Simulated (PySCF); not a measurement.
## Excited-state calculation of C$_{3}$H$_{3}$Cl

System: C$_{3}$H$_{3}$Cl (propargyl chloride), SMILES C#CCCl.
Method: TDDFT wB97X-D/def2-SVPD, vertical, IEF-PCM tetrahydrofuran (non-equilibrium linear response), core orbitals frozen in the response (PySCF 2.14.0).

The geometry comes from this level: PBE0-D3(BJ)/def2-SVP. It belongs to a series of runs on one base structure; here: solvent tetrahydrofuran.

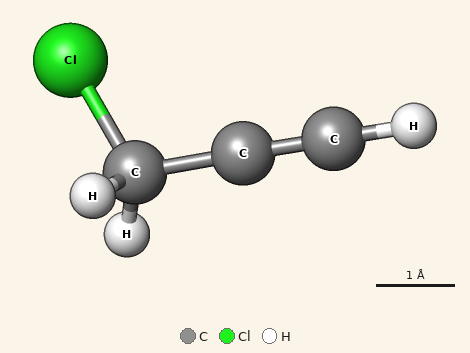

**Figure 1.** The structure (ball-and-stick view, seen at a tilt). Bond lengths as drawn: C–C 1.21 to 1.45 Å, C–Cl 1.79 Å and C–H 1.07 to 1.10 Å.

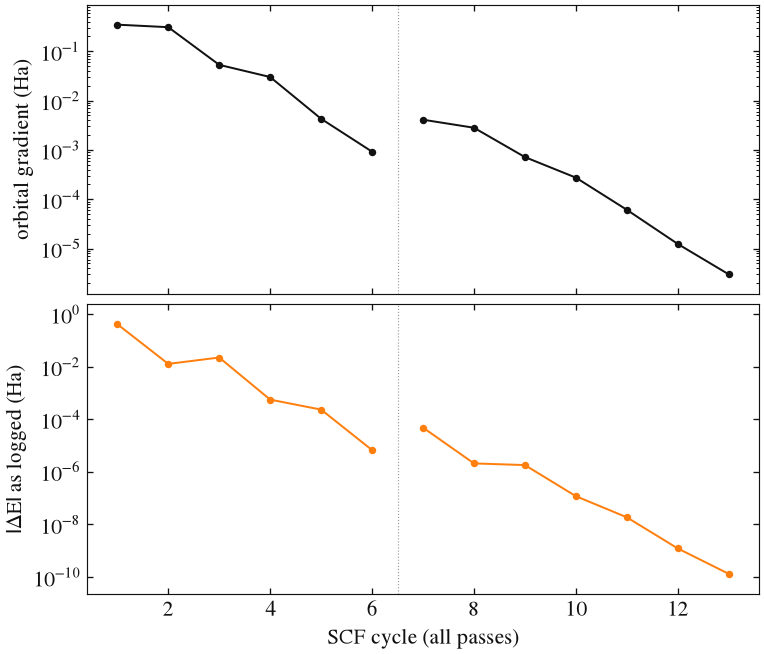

**Figure 2.** Convergence of the self-consistent field: orbital gradient and size of the energy change against the SCF cycle. The dotted line marks the change from a coarse to the final integration grid. The first 6 cycles use a coarse grid, the final grid takes over at cycle 7, and the field converges after 13 cycles in all.

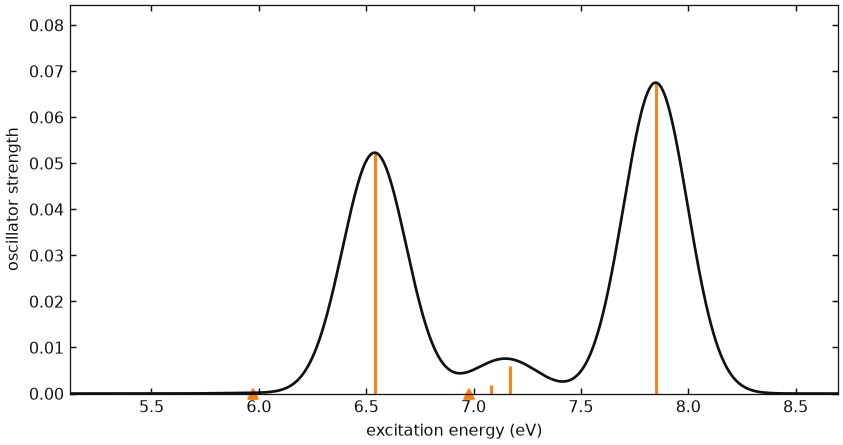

**Figure 3.** Computed excitations as sticks (degenerate states added up, dark ones marked on the axis), with a Gaussian envelope of 0.35 eV full width at half maximum, scaled to the tallest. Of the 6 states the lowest lies at 5.97 eV (f = 0.000); the strongest line is at 7.85 eV, or 158 nm (f = 0.068).

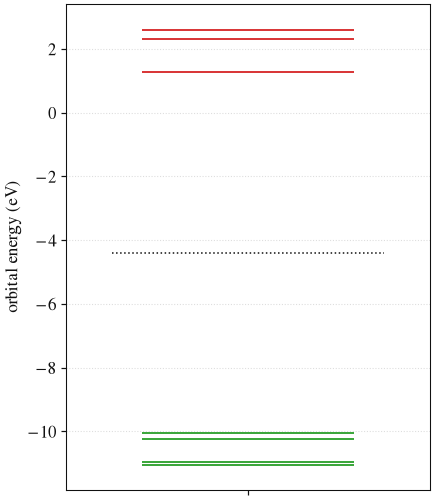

**Figure 4.** Orbital energies near the frontier; the dotted line parts filled from empty levels, and levels within 0.02 eV of each other stand side by side. Highest filled −10.06 eV, lowest empty 1.27 eV, 11.33 eV apart.

These pictures come from the run below.

Input file:
```
{"job": {"kind": "uv", "xc": "wB97X-D", "basis": "def2-SVPD", "solvent": "tetrahydrofuran", "nstates": 6, "ntriplets": 0}, "charge": 0, "multiplicity": 1}
C      1.649014    -0.600819     0.083931
C      0.497070    -0.236934     0.016750
C     -0.888548     0.177346    -0.067782
Cl    -1.087056     1.956921     0.052561
H      2.672134    -0.923566     0.146790
H     -1.330701    -0.131872    -1.025730
H     -1.479539    -0.268038     0.745316
```

The first line tells a small driver script what to run in PySCF; the rest is the geometry in Å.

Launch command:
```bash
OMP_NUM_THREADS=1 python <driver script> task.json out
```

What the program printed:
```
coarse grid: 6744 points
cycle   1  E = -575.8788689497  dE =  4.123e-01  |g| = 3.460e-01  |ddm| = 5.880e+00
cycle   2  E = -575.8915755007  dE = -1.271e-02  |g| = 3.075e-01  |ddm| = 1.339e+00
cycle   3  E = -575.9137991050  dE = -2.222e-02  |g| = 5.302e-02  |ddm| = 6.545e-01
cycle   4  E = -575.9143554363  dE = -5.563e-04  |g| = 3.003e-02  |ddm| = 1.527e-01
cycle   5  E = -575.9145870029  dE = -2.316e-04  |g| = 4.277e-03  |ddm| = 9.482e-02
cycle   6  E = -575.9145936845  dE = -6.682e-06  |g| = 9.214e-04  |ddm| = 2.465e-02
final grid: 61488 points
cycle   7  E = -575.9858795797  dE = -4.789e-05  |g| = 4.097e-03  |ddm| = 1.057e-01
cycle   8  E = -575.9858816611  dE = -2.081e-06  |g| = 2.816e-03  |ddm| = 1.656e-02
cycle   9  E = -575.9858834587  dE = -1.798e-06  |g| = 7.162e-04  |ddm| = 5.343e-03
cycle  10  E = -575.9858835767  dE = -1.180e-07  |g| = 2.744e-04  |ddm| = 1.626e-03
cycle  11  E = -575.9858835953  dE = -1.856e-08  |g| = 6.120e-05  |ddm| = 7.662e-04
cycle  12  E = -575.9858835965  dE = -1.212e-09  |g| = 1.243e-05  |ddm| = 1.827e-04
cycle  13  E = -575.9858835966  dE = -1.311e-10  |g| = 3.010e-06  |ddm| = 7.222e-05
converged SCF energy = -575.9858835966

Static polarisability (au): isotropic 62.330, principal 47.699 54.889 84.401

Singlet excitations
state   eV       nm        f      main configurations
  1   5.9717    207.6   0.00012   H->L 0.87
  2   6.5394    189.6   0.05229   H-1->L 0.65, H->L+2 0.26
  3   6.9773    177.7   0.00002   H-1->L+2 0.74, H-2->L 0.13
  4   7.0815    175.1   0.00180   H-2->L 0.73, H-1->L+2 0.15
  5   7.1678    173.0   0.00599   H-3->L 0.86
  6   7.8484    158.0   0.06750   H->L+1 0.89
```

Results in brief:

- outcome: converged
- total energy: −575.985884 hartree
- HOMO: −10.06 eV
- LUMO: 1.27 eV
- dipole moment: 2.28 D
- mean polarisability: 62.33 a.u.
- lowest excitation: 5.97 eV
- hardware: 1 CPU thread, shared host
- wall time: 11 s
- peak memory: 0.51 GiB

Hardware: one thread of AMD EPYC. The machine was shared with other jobs.
